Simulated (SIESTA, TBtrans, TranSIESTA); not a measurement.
# V chain with one bond drawn out by 0.9 Å: electron transport

Wanted: T(E) and the current-voltage curve of V chain with one bond drawn out by 0.9 Å. The current runs along the third cell vector; the first and last atoms are layers of the leads.

Main program and level: SIESTA 5.4.2, TranSIESTA 5.4.2 and TBtrans 5.4.2; PBE, numerical atomic orbitals (DZP), PseudoDojo norm-conserving files converted to PSML; Green functions with half-infinite leads, in the first sound run; inputs show where later runs differ.

## Step 1: Set-up

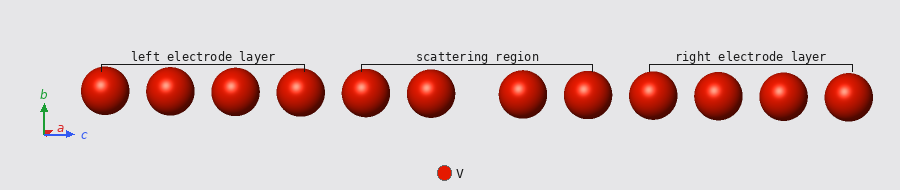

The starting structure, seen from the side, with the c axis across the page (vanadium red).

The cell holds 12 atoms: 12 V. Its edges and angles: a = 9.000 Å, b = 9.000 Å, c = 27.300 Å, α = 90.0°, β = 90.0°, γ = 90.0°. Regions: left electrode layer, 4 atoms (4 V); scattering region, 4 atoms (4 V); right electrode layer, 4 atoms (4 V). Vacuum lies along a and b. The structure's axis is c.

Structure file:

```cif
data_structure
_symmetry_space_group_name_H-M 'P 1'
_symmetry_Int_Tables_number 1
_cell_length_a 9.0000
_cell_length_b 9.0000
_cell_length_c 27.3000
_cell_angle_alpha 90.000
_cell_angle_beta 90.000
_cell_angle_gamma 90.000
_cell_volume 2211.30
loop_
_atom_site_label
_atom_site_type_symbol
_atom_site_fract_x
_atom_site_fract_y
_atom_site_fract_z
_atom_site_occupancy
V1 V 0.50000 0.50000 0.04029 1
V2 V 0.50000 0.50000 0.12088 1
V3 V 0.50000 0.50000 0.20147 1
V4 V 0.50000 0.50000 0.28205 1
V5 V 0.50000 0.50000 0.36264 1
V6 V 0.50000 0.50000 0.44322 1
V7 V 0.50000 0.50000 0.55678 1
V8 V 0.50000 0.50000 0.63736 1
V9 V 0.50000 0.50000 0.71795 1
V10 V 0.50000 0.50000 0.79853 1
V11 V 0.50000 0.50000 0.87912 1
V12 V 0.50000 0.50000 0.95971 1
```

## Step 2: Bulk run of the lead

The half-infinite leads enter through self-energies, which come from the Hamiltonian of one bulk principal layer. This run also gives the lead's Fermi level, to which the junction is matched.

Contents of ELEC.fdf:

```
SystemLabel ELEC
NumberOfAtoms 4
NumberOfSpecies 1
%block ChemicalSpeciesLabel
  1 23 V
%endblock ChemicalSpeciesLabel
LatticeConstant 1.0 Ang
%block LatticeVectors
  9.000000 0.000000 0.000000
  0.000000 9.000000 0.000000
  0.000000 0.000000 8.800000
%endblock LatticeVectors
AtomicCoordinatesFormat Ang
%block AtomicCoordinatesAndAtomicSpecies
  4.500000 4.500000 1.100000 1
  4.500000 4.500000 3.300000 1
  4.500000 4.500000 5.500000 1
  4.500000 4.500000 7.700000 1
%endblock AtomicCoordinatesAndAtomicSpecies
%block DM.InitSpin
  1 2.00
  2 2.00
  3 2.00
  4 2.00
%endblock DM.InitSpin
XC.Functional GGA
XC.Authors PBE
PAO.BasisSize DZP
PAO.EnergyShift 0.01 Ry
PAO.SplitNorm 0.15
Mesh.Cutoff 300 Ry
ElectronicTemperature 300 K
Spin polarized
MaxSCFIterations 200
SCF.MustConverge true
SCF.DM.Tolerance 0.0001
SCF.H.Tolerance 0.001 eV
SCF.Mixer.Method Pulay
SCF.Mixer.Weight 0.05
SCF.Mixer.History 10
WriteMullikenPop 1
%block kgrid.MonkhorstPack
  1 0 0 0.0
  0 1 0 0.0
  0 0 36 0.0
%endblock kgrid.MonkhorstPack
Diag.ParallelOverK true
TS.HS.Save true
TS.DE.Save true
```

Run with:

```bash
$ OMP_NUM_THREADS=1 mpirun -n 4 siesta ELEC.fdf > main.lead.out
```

What it wrote:

```text
[set-up: chosen lines alone; mixer, timer, moment and ruler lines and repeats of a warning are left out throughout]
                           *  WELCOME TO SIESTA  *
reinit: Reading from file ELEC.fdf
reinit: System Label: ELEC
Semicore shell(s) with  8 electrons included in the valence for V
%block PAO.Basis                 # Define Basis set
# WARNING: This information might be incomplete!
V                     5                    # Species label, number of l-shells
 n=3   0   1                         # n, l, Nzeta
   2.705
   1.000
 n=4   0   2                         # n, l, Nzeta
   7.341      5.463
   1.000      1.000
 n=3   1   1                         # n, l, Nzeta
   3.021
   1.000
 n=4   1   1                         # n, l, Nzeta
   7.341
   1.000
 n=3   2   2                         # n, l, Nzeta
   4.839      3.154
   1.000      1.000
%endblock PAO.Basis
siesta: System type = chain
initatomlists: Number of atoms, orbitals, and projectors:      4    76    72
redata: Spin configuration                          = collinear
redata: Mesh Cutoff                                 =   300.0000 Ry
redata: Max. number of SCF Iter                     =      200
Total number of electrons:    52.000000
siesta: k-grid: Number of k-points = 19
Attempting to read DM from file... Failed...
InitMesh: MESH = 96 x 96 x 96 = 884736
InitMesh: Mesh cutoff (required, used) =   300.000   314.456 Ry
[...]
iscf     Eharris(eV)        E_KS(eV)     FreeEng(eV)     dDmax    Ef(eV) dHmax(eV)
   scf:    1    -7998.170414    -8011.143955    -8011.164760  0.601361 -3.549954  1.447752
   scf:    2    -8011.361613    -8011.253604    -8011.274104  0.012416 -3.533213  1.400092
   scf:    3    -8012.365434    -8011.869096    -8011.890049  0.115426 -3.369825  0.951886
   scf:    4    -8012.024270    -8011.952534    -8011.973908  0.026063 -3.194341  0.315984
   scf:    5    -8011.967876    -8011.968506    -8011.990332  0.041683 -3.036064  0.350203
   scf:    6    -8012.000979    -8011.986199    -8012.007541  0.020392 -3.033743  0.193244
   scf:    7    -8011.985877    -8011.986488    -8012.008042  0.004731 -3.049730  0.077225
   scf:    8    -8011.990415    -8011.988410    -8012.009995  0.007251 -3.045000  0.128101
   scf:    9    -8011.983988    -8011.987579    -8012.009267  0.007418 -3.098680  0.158938
   scf:   10    -8011.988972    -8011.988295    -8012.009978  0.001675 -3.092954  0.125831
   scf:   11    -8011.989779    -8011.989527    -8012.011076  0.008643 -3.062349  0.046930
   scf:   12    -8011.989609    -8011.989570    -8012.011131  0.000459 -3.064286  0.036491
   scf:   13    -8011.989589    -8011.989572    -8012.011133  0.000843 -3.066598  0.035486
   scf:   14    -8011.989653    -8011.989616    -8012.011187  0.000424 -3.069222  0.020681
   scf:   15    -8011.989634    -8011.989626    -8012.011202  0.000184 -3.070391  0.013928
   scf:   16    -8011.989635    -8011.989632    -8012.011215  0.000342 -3.072496  0.002677
   scf:   17    -8011.989633    -8011.989632    -8012.011215  0.000171 -3.073067  0.000742
   scf:   18    -8011.989631    -8011.989632    -8012.011215  0.000089 -3.072987  0.000297
SCF Convergence by DM+H criterion
max |DM_out - DM_in|         :     0.0000892350
max |H_out - H_in|      (eV) :     0.0002970833
SCF cycle converged after 18 iterations
[...]
siesta: E_KS(eV) =            -8011.9896
[...]
Max    0.000000    constrained
[...]
siesta: Final energy (eV):
siesta:  Band Struct. =   -1589.625885
siesta:       Kinetic =    3408.343700
siesta:       Hartree =    6446.476551
siesta:         Edftu =       0.000000
siesta:       Eso     =       0.000000
siesta:    Ext. field =       0.000000
siesta:         Exch. =   -1173.762262
siesta:         Corr. =     -71.681546
siesta:     Bulk bias =       0.000000
siesta:   Exch.-corr. =   -1245.443808
siesta:  Ion-electron =  -16634.969481
siesta:       Ion-ion =      13.603406
siesta:       Ekinion =       0.000000
siesta: D3 dispersion =       0.000000
siesta:         Total =   -8011.989632
siesta:         Fermi =      -3.072987
[...]
WARNING: BASIS_ENTHALPY and BASIS_HARRIS_ENTHALPY files are deprecated. They will be removed in future releases.
[...]
Mulliken Atomic Populations:
Atom #   charge [q] valence [e]      Sz [e]  Species
     1     0.000000   13.000000    1.632917  V
     2    -0.000000   13.000000    1.632919  V
     3     0.000000   13.000000    1.632917  V
     4    -0.000000   13.000000    1.632919  V
-------------------------------------------
 Total    -0.000000                6.531672
[...]
Job completed
Job completed
```

The job ended after 6.2 s (4 MPI ranks of Arm Neoverse V2, shared host; peak memory 0.74 GiB).

This step gave:

* free energy: -8012.0112 eV
* Fermi energy: -3.073 eV
* orbitals: 76
* largest coupling past the next principal layer: 0 eV

SIESTA lists orbital radii in bohr. The longest on the lead's atoms, 7.34 bohr, is 3.88 Å, so two such orbitals overlap up to 7.77 Å; the nearest atoms of layers two apart are 11.00 Å apart. The projectors of the pseudopotentials let the Hamiltonian reach a little farther than the overlap.

The open system couples each principal layer to its neighbours alone. The stored Hamiltonian has no element past the next layer.

## Step 3: Self-consistent junction, 0 V

This step: PBE, numerical atomic orbitals (DZP), PseudoDojo norm-conserving files converted to PSML; open system by non-equilibrium Green functions (TranSIESTA 5.4.2).

Now the junction itself. A periodic cycle gives a start, then the density is found from Green functions with open boundaries, summed on a complex contour that starts below the deepest valence shell.

Contents of DEV.fdf:

```
SystemLabel DEV
NumberOfAtoms 12
NumberOfSpecies 1
%block ChemicalSpeciesLabel
  1 23 V
%endblock ChemicalSpeciesLabel
LatticeConstant 1.0 Ang
%block LatticeVectors
  9.000000 0.000000 0.000000
  0.000000 9.000000 0.000000
  0.000000 0.000000 27.300000
%endblock LatticeVectors
AtomicCoordinatesFormat Ang
%block AtomicCoordinatesAndAtomicSpecies
  4.500000 4.500000 1.100000 1
  4.500000 4.500000 3.300000 1
  4.500000 4.500000 5.500000 1
  4.500000 4.500000 7.700000 1
  4.500000 4.500000 9.900000 1
  4.500000 4.500000 12.100000 1
  4.500000 4.500000 15.200000 1
  4.500000 4.500000 17.400000 1
  4.500000 4.500000 19.600000 1
  4.500000 4.500000 21.800000 1
  4.500000 4.500000 24.000000 1
  4.500000 4.500000 26.200000 1
%endblock AtomicCoordinatesAndAtomicSpecies
%block DM.InitSpin
  1 2.00
  2 2.00
  3 2.00
  4 2.00
  5 2.00
  6 2.00
  7 2.00
  8 2.00
  9 2.00
  10 2.00
  11 2.00
  12 2.00
%endblock DM.InitSpin
XC.Functional GGA
XC.Authors PBE
PAO.BasisSize DZP
PAO.EnergyShift 0.01 Ry
PAO.SplitNorm 0.15
Mesh.Cutoff 300 Ry
ElectronicTemperature 300 K
Spin polarized
MaxSCFIterations 200
SCF.MustConverge true
SCF.DM.Tolerance 0.002
SCF.H.Tolerance 0.03 eV
TS.SCF.DM.Tolerance 0.0001
TS.SCF.H.Tolerance 2.205e-04 Ry
SCF.Mixer.Method Pulay
SCF.Mixer.Weight 0.05
SCF.Mixer.History 10
WriteMullikenPop 1
%block kgrid.MonkhorstPack
  1 0 0 0.0
  0 1 0 0.0
  0 0 6 0.0
%endblock kgrid.MonkhorstPack
%block TS.Elecs
  Left
  Right
%endblock TS.Elecs
%block TS.Elec.Left
  HS ELEC.TSHS
  DM-init bulk
  chemical-potential Left
  semi-inf-direction -A3
  electrode-position 1
  bulk true
  Eta 0.0001 eV
  Out-of-core true
  tbt.Out-of-core false
%endblock TS.Elec.Left
%block TS.Elec.Right
  HS ELEC.TSHS
  DM-init bulk
  chemical-potential Right
  semi-inf-direction +A3
  electrode-position end -1
  bulk true
  Eta 0.0001 eV
  Out-of-core true
  tbt.Out-of-core false
%endblock TS.Elec.Right
%block TS.ChemPots
  Left
  Right
%endblock TS.ChemPots
%block TS.ChemPot.Left
  mu V/2
  contour.eq
    begin
      C-Left
      T-Left
    end
%endblock TS.ChemPot.Left
%block TS.Contour.C-Left
  part circle
  from -90.0 eV + V/2 to -10 kT + V/2
  points 40
  method g-legendre
%endblock TS.Contour.C-Left
%block TS.Contour.T-Left
  part tail
  from prev to inf
  points 10
  method g-fermi
%endblock TS.Contour.T-Left
%block TS.ChemPot.Right
  mu -V/2
  contour.eq
    begin
      C-Right
      T-Right
    end
%endblock TS.ChemPot.Right
%block TS.Contour.C-Right
  part circle
  from -90.0 eV - V/2 to -10 kT - V/2
  points 40
  method g-legendre
%endblock TS.Contour.C-Right
%block TS.Contour.T-Right
  part tail
  from prev to inf
  points 10
  method g-fermi
%endblock TS.Contour.T-Right
TS.Elecs.Neglect.Principal true
TS.Contours.Eq.Pole 2.5 eV
%block TS.Contours.nEq
  neq
%endblock TS.Contours.nEq
%block TS.Contour.nEq.neq
  part line
  from -|V|/2 - 5 kT to |V|/2 + 5 kT
  delta 0.02 eV
  method mid-rule
%endblock TS.Contour.nEq.neq
SaveElectrostaticPotential true
DM.UseSaveDM true
SolutionMethod transiesta
TS.Voltage 0 eV
TS.SCF.dQ.Converge false
TS.Contours.nEq.Eta 0.005 eV
```

Run with:

```bash
$ OMP_NUM_THREADS=1 mpirun -n 4 siesta DEV.fdf > main.scf0.out
```

What it wrote:

```text
[set-up: chosen lines alone; mixer, timer, moment and ruler lines and repeats of a warning are left out throughout]
                           *  WELCOME TO SIESTA  *
reinit: Reading from file DEV.fdf
reinit: System Label: DEV
Semicore shell(s) with  8 electrons included in the valence for V
# WARNING: This information might be incomplete!
siesta: System type = chain
initatomlists: Number of atoms, orbitals, and projectors:     12   228   216
redata: Spin configuration                          = collinear
redata: Mesh Cutoff                                 =   300.0000 Ry
redata: Max. number of SCF Iter                     =      200
Total number of electrons:   156.000000
siesta: k-grid: Number of k-points = 4
ts: Voltage                                         =    0.0000 Volts
ts: Electronic temperature                          =  300.000000 K
ts: Solution method                                 =    BTD
ts:           >> Electrodes <<
ts: >> Left
ts:   Semi-infinite direction for electrode         = negative wrt. E3
ts:   Chemical shift                                =    0.000000 eV
ts:   Electronic temperature                        =  300.000000 K
ts:   Bulk H, S in electrode region                 =    T
ts: >> Right
ts:   Semi-infinite direction for electrode         = positive wrt. E3
ts:   Chemical shift                                =    0.000000 eV
ts:   Electronic temperature                        =  300.000000 K
ts:   Bulk H, S in electrode region                 =    T
ts:            >> Residual contour <<
ts:    Number of poles                              =   16
ts:          >> Equilibrium contour <<
 Left principal cell is perfect!
 Right principal cell is perfect!
Attempting to read DM, EDM from TSDE file... Failed...
Attempting to read DM from file... Failed...
transiesta: Initialization run using siesta
InitMesh: MESH = 96 x 96 x 288 = 2654208
InitMesh: Mesh cutoff (required, used) =   300.000   307.583 Ry
[...]
iscf     Eharris(eV)        E_KS(eV)     FreeEng(eV)     dDmax    Ef(eV) dHmax(eV)
   scf:    1   -23868.726886   -23989.584885   -23989.622367  0.602007 -3.451679 39.068720
   scf:    2   -23199.554729   -23811.584920   -23811.650716  0.998763 -3.749103 89.492053
   scf:    3   -24061.883160   -24018.575484   -24018.608231  0.396106 -3.539917 17.557421
   scf:    4   -24034.873301   -24033.357655   -24033.398621  0.266601 -3.544271  2.792483
   scf:    5   -24033.850675   -24033.639838   -24033.684084  0.015396 -3.533733  2.068130
   scf:    6   -24034.449958   -24034.066391   -24034.122819  0.037589 -3.515793  2.099629
   scf:    7   -24035.544078   -24035.183982   -24035.268627  0.220759 -3.354039  2.835053
   scf:    8   -24035.537433   -24035.385676   -24035.468439  0.019585 -3.352599  2.503889
   scf:    9   -24034.611175   -24035.075687   -24035.159272  0.041737 -3.322630  2.846632
   scf:   10   -24026.909222   -24033.388279   -24033.457909  0.208793 -3.246994  4.127881
   scf:   11   -24035.275625   -24035.548003   -24035.628489  0.140164 -3.222280  2.692094
   scf:   12   -24035.088518   -24035.424789   -24035.506588  0.049143 -3.215390  2.995918
[... 107 further cycles ...]
ts-scf:   27   -30890.701135   -30890.703868   -30890.703868  0.000676 -3.134239  0.005652
ts-q:         D        E1        C1        E2        C2         dQ    Qup-Qdn
ts-q:    51.183    50.966     0.915    50.966     0.915 -0.212E-01  0.197E+02
ts-scf:   28   -30890.704843   -30890.704358   -30890.704358  0.000299 -3.134239  0.004959
ts-q:    51.183    50.966     0.915    50.966     0.915 -0.213E-01  0.197E+02
ts-scf:   29   -30890.708543   -30890.706462   -30890.706462  0.000233 -3.134239  0.005000
ts-q:    51.184    50.966     0.914    50.966     0.914 -0.212E-01  0.197E+02
ts-scf:   30   -30890.709635   -30890.708042   -30890.708042  0.000448 -3.134239  0.003161
ts-q:    51.184    50.966     0.914    50.966     0.914 -0.214E-01  0.197E+02
ts-scf:   31   -30890.701239   -30890.704655   -30890.704655  0.000642 -3.134239  0.002446
ts-q:    51.185    50.966     0.914    50.966     0.914 -0.215E-01  0.197E+02
ts-scf:   32   -30890.701691   -30890.703176   -30890.703176  0.000340 -3.134239  0.001432
ts-q:    51.186    50.966     0.913    50.966     0.913 -0.216E-01  0.197E+02
ts-scf:   33   -30890.699093   -30890.701142   -30890.701142  0.000436 -3.134239  0.001044
ts-q:    51.188    50.966     0.912    50.966     0.912 -0.216E-01  0.197E+02
ts-scf:   34   -30890.699205   -30890.700175   -30890.700175  0.000387 -3.134239  0.000895
ts-q:    51.188    50.966     0.912    50.966     0.912 -0.217E-01  0.197E+02
ts-scf:   35   -30890.691927   -30890.696059   -30890.696059  0.000220 -3.134239  0.000929
ts-q:    51.188    50.966     0.912    50.966     0.912 -0.217E-01  0.197E+02
ts-scf:   36   -30890.693795   -30890.694930   -30890.694930  0.000252 -3.134239  0.000760
ts-q:    51.189    50.966     0.912    50.966     0.912 -0.218E-01  0.197E+02
ts-scf:   37   -30890.692079   -30890.693509   -30890.693509  0.000268 -3.134239  0.000759
ts-q:    51.189    50.966     0.912    50.966     0.912 -0.217E-01  0.197E+02
ts-scf:   38   -30890.694367   -30890.693934   -30890.693934  0.000074 -3.134239  0.000731
SCF Convergence by DM+H criterion
max |DM_out - DM_in|         :     0.0000736581
max |H_out - H_in|      (eV) :     0.0007314071
     Q(TS) - Q(dev)          :    -0.0217489335
SCF cycle converged after 38 iterations
[...]
siesta: E_KS(eV) =           -24033.7505
[...]
Max    1.894633    constrained
[...]
Max    1.894633    constrained
[...]
transiesta: Charge distribution, target =    156.00000
Total charge                  [Q]  :     87.83466     68.14359    155.97825
Device                        [D]  :     29.13810     22.05067
Left                          [E1] :    28.70102     22.26520
Left                 / device [C1] :     0.36485      0.54678
Right                         [E2] :    28.70102     22.26520
Right                / device [C2] :     0.36484      0.54678
Other                         [O]  :      0.56482      0.46897
Excess charge                [dQ]  : -2.17489E-02
[...]
siesta: Final energy (eV):
siesta:  Band Struct. =   -4781.317927
siesta:       Kinetic =   10236.421418
siesta:       Hartree =   19093.063433
siesta:         Edftu =       0.000000
siesta:       Eso     =       0.000000
siesta:    Ext. field =       0.000000
siesta:         Exch. =   -3523.200321
siesta:         Corr. =    -214.252567
siesta:     Bulk bias =       0.000000
siesta:   Exch.-corr. =   -3737.452887
siesta:  Ion-electron =  -49434.699921
siesta:       Ion-ion =    -191.082560
siesta:       Ekinion =       0.000000
siesta: D3 dispersion =       0.000000
siesta:         Total =  -24033.750517
ts:         E-dN  =       0.000000
ts:     Band Stru =   -1600.289050
ts:       Kinetic =    3430.325316
ts:      Ion-elec =  -49485.547236
ts:         Total =  -30890.693934
siesta:         Fermi =      -3.134239
siesta: Atomic forces (eV/Ang):
siesta:      1    0.000000   -0.000000   -0.002968
siesta:      2   -0.000000    0.000000   -0.019333
siesta:      3   -0.000000   -0.000000   -0.541777
siesta:      4   -0.000000    0.000000   -1.187404
siesta:      5    0.000000   -0.000000    1.894572
siesta:      6    0.000000   -0.000000   -0.835909
siesta:      7   -0.000000   -0.000000    0.835933
siesta:      8   -0.000000   -0.000000   -1.894633
siesta:      9    0.000000    0.000000    1.187460
siesta:     10   -0.000000   -0.000000    0.541783
siesta:     11   -0.000000   -0.000000    0.019320
siesta:     12   -0.000000    0.000000    0.002957
siesta: ----------------------------------------
siesta:    Tot   -0.000000   -0.000000   -0.000000
[...]
WARNING: BASIS_ENTHALPY and BASIS_HARRIS_ENTHALPY files are deprecated. They will be removed in future releases.
[...]
Mulliken Atomic Populations:
Atom #   charge [q] valence [e]      Sz [e]  Species
     1     0.000000   13.000000    1.632917  V
     2     0.000025   12.999975    1.632926  V
     3     0.009740   12.990260    1.618804  V
     4     0.051308   12.948692    1.508135  V
     5    -0.124309   13.124309    0.220108  V
     6     0.074106   12.925894    3.232646  V
     7     0.074109   12.925891    3.232642  V
     8    -0.124309   13.124309    0.220106  V
     9     0.051312   12.948688    1.508129  V
    10     0.009741   12.990259    1.618805  V
    11     0.000025   12.999975    1.632925  V
    12    -0.000000   13.000000    1.632919  V
-------------------------------------------
 Total     0.021749               19.691061
[...]
dhscf: Vacuum level (max, mean) =   -0.193755   -0.244811 eV
[...]
Job completed
Job completed
```

The job ended after 2 min (4 MPI ranks; peak memory 1.2 GiB).

This step gave:

| Item | Value |
| --- | --- |
| orbitals | 228 |
| excess charge of the open region | -0.0217 e |

Mulliken moment by atom:

```csv
atom,Mulliken moment (μB)
V1,1.63
V2,1.63
V3,1.62
V4,1.51
V5,0.22
V6,3.23
V7,3.23
V8,0.22
V9,1.51
V10,1.62
V11,1.63
V12,1.63
```

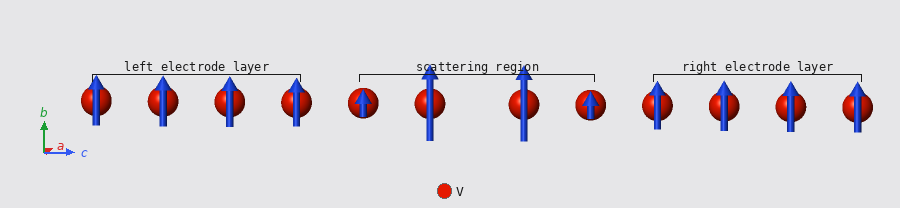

Mulliken moment as arrows, the longest 3.23 μB. Up and down stand for the sign. Arrows give size and sign along the axis of quantisation, drawn up and down the page. Each arrow also spans its atom, so small moments look longer than they are.

The open region is not held to a fixed charge; it ends 0.022 electron under neutrality, which is small.

(Continued in part 2 of 6.)

[Logs are printed without paths, hosts, clocks, repeated set-up lines and the standing remarks that a program may print on its own settings, such as how far it seeks lower states.]

[Hosts, paths, dates, database ids (printed as entryN), source tags and the programs' standing remarks are cut or masked in the printed files.]

[The hand estimate by Mott's formula is printed only where it lies within 25 % of the full integral.]
